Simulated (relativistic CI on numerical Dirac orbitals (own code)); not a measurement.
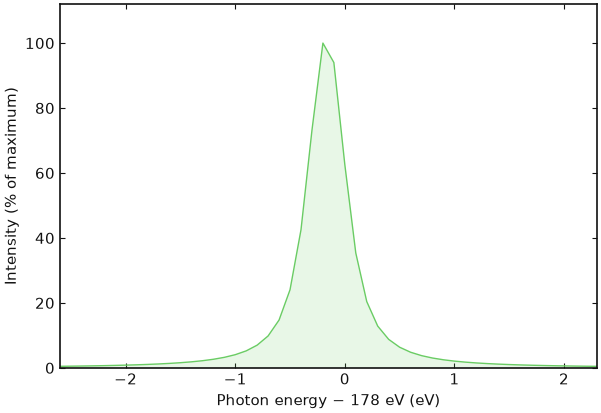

N₄,₅ X-ray absorption of Tm²⁺ (thulium, Z = 69), [Xe] 4f¹³, in a field of C2v symmetry with B20 = 300, B22 = −50, B40 = 280, B42 = 320, B44 = −130, B60 = −420, B62 = −40, B64 = −60, B66 = −30 cm⁻¹ (Wybourne parameters). Multiplet model: relativistic Dirac–Coulomb–Breit theory, one configuration a step, Slater integrals scaled by 1, 10 K, Voigt broadening (Lorentzian 0.3 eV, Gaussian 0.2 eV full widths), computed with a radial Dirac CI code.

Q: Give the peaks, the centroid and the ground-state spin.

A: The main maxima lie at 177.8 eV (100), heights in % of the largest; the centroid is at 177.8 eV. The ground state has S = 0.50.

Caveat: free-ion energies, so absolute edge positions are off by a few eV from solids; core and valence shell share one n, so the strongest features autoionise and are far broader and can lie several eV off in experiment.
